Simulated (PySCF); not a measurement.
# C$_{6}$H$_{7}$Cl$_{2}$N: what the fields show

Input

```
{"job": {"kind": "uv", "xc": "CAM-B3LYP", "basis": "def2-SVPD", "nstates": 8, "ntriplets": 3}, "charge": 0, "multiplicity": 1}
N      2.699223     0.993082    -1.033892
C      1.830995     0.871961    -0.301085
C      0.727704     0.707639     0.616678
C      0.473762    -0.779187     0.904081
C     -0.312595    -1.270496    -0.315255
Cl    -1.541331    -2.474648     0.170718
C     -0.956426    -0.024688    -0.950368
C     -0.574724     1.155638    -0.059238
Cl    -1.818116     1.441592     1.199649
H      0.941102     1.276864     1.525037
H     -0.141880    -0.863065     1.799980
H      1.394346    -1.340548     1.055423
H      0.333886    -1.782632    -1.029419
H     -0.550863     0.134747    -1.950711
H     -2.036699    -0.129539    -1.033947
H     -0.475983     2.092226    -0.609063
```

Run with:

```sh
OMP_NUM_THREADS=1 python probes_run.py task.json out
```

Geometry: GFN2-xTB.

Level of theory: CAM-B3LYP/def2-SVPD, SCF density, gas phase in PySCF 2.14.0.

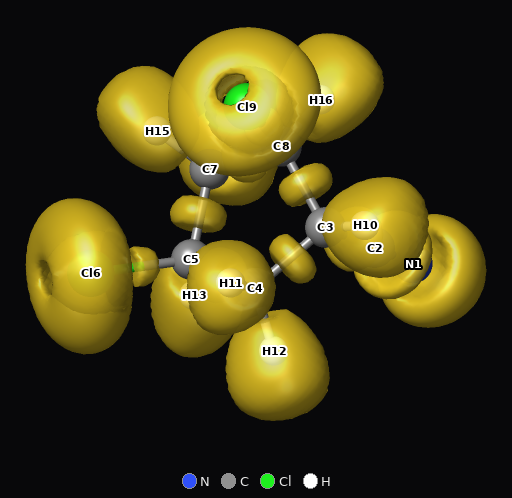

Figure 1. Isosurface of the electron localisation function at 0.8 (yellow), seen across its widest extent. Only the valence region is drawn (cores and ρ < 0.01 e/Å³ removed).

Describe the localisation domains.

Answer. The ELF exceeds this value in six regions between bonded C–C atoms (shared pairs), two regions between bonded C–Cl atoms (shared pairs), one region between bonded C–N atoms (shared pairs), seven regions around hydrogen nuclei, two rings or bowls of non-bonding electrons around Cl and one lobe on N, pointing away from the bonds (lone pairs). Profiles from the grid: C–N (1.14 Å): the ELF peaks at about 0.85 between the atoms: a multiple bond. C–C (1.44 Å): the ELF peaks at about 0.95 between the atoms; a covalent bond.

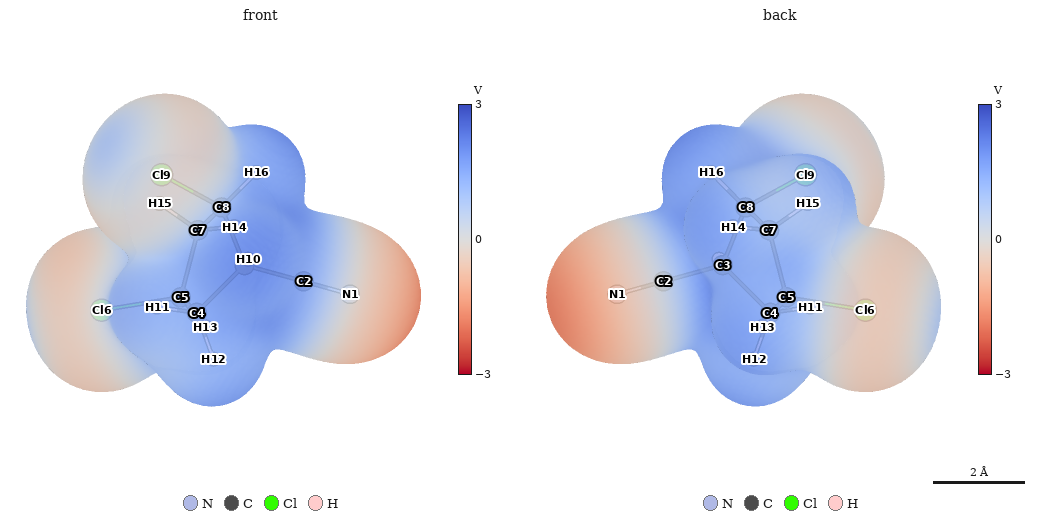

Figure 2. The electrostatic potential painted on the density surface at 0.004 e/bohr³, seen from the front and from behind; the colour scale runs from red (negative) to blue (positive).

Describe the electrostatic potential map.

Answer. The most negative region (about −1.7 V, or −39 kcal/mol for a unit charge) lies over N1, the most positive (about +2.0 V, or +46 kcal/mol for a unit charge) over H10. Cl6 shows a σ-hole: about +0.7 V, or +16 kcal/mol for a unit charge at the tip opposite its bond, against about −0.4 V, or −9 kcal/mol for a unit charge on its flanks. Cl9 shows a σ-hole: about +0.9 V, or +21 kcal/mol for a unit charge at the tip opposite its bond, against about −0.1 V on its flanks. N1 is a likely acceptor of a hydrogen bond.

How polar is the molecule by this calculation?

Answer. Its dipole moment is 0.89 D.

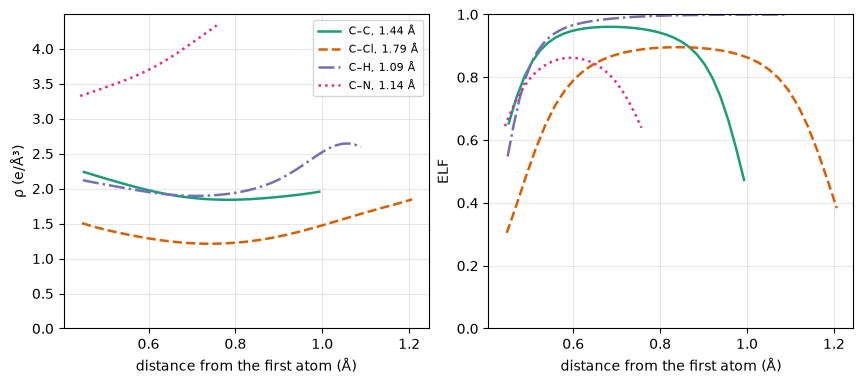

Figure 3. Electron density and electron localisation function along straight lines between neighbouring atoms. The curves leave out the atomic cores.

What kind of bonding do the profiles show?

Answer. C–C (1.44 Å): ρ at the midpoint is about 1.9 e/Å³; the ELF peaks at about 0.95 between the atoms (localised, covalent bonding).
C–Cl (1.79 Å): ρ at the midpoint is about 1.3 e/Å³; the ELF peaks at about 0.90 between the atoms; a shared electron pair.
C–H (1.09 Å): ρ is about 2 e/Å³ halfway; the ELF climbs to about 1 towards the hydrogen, as it does in any bond to H: an ordinary covalent bond to hydrogen.
C–N (1.14 Å): the density is about 3.6 e/Å³ at the midpoint; the ELF peaks at about 0.85 between the atoms; a multiple bond.

The TDDFT CAM-B3LYP/def2-SVPD run behind this (16 atoms in its input) needed 2.3 min of wall time on one thread of Intel Xeon at 2.7 GHz, with a peak memory of 1.1 GiB. The host was shared, so the time is rough.
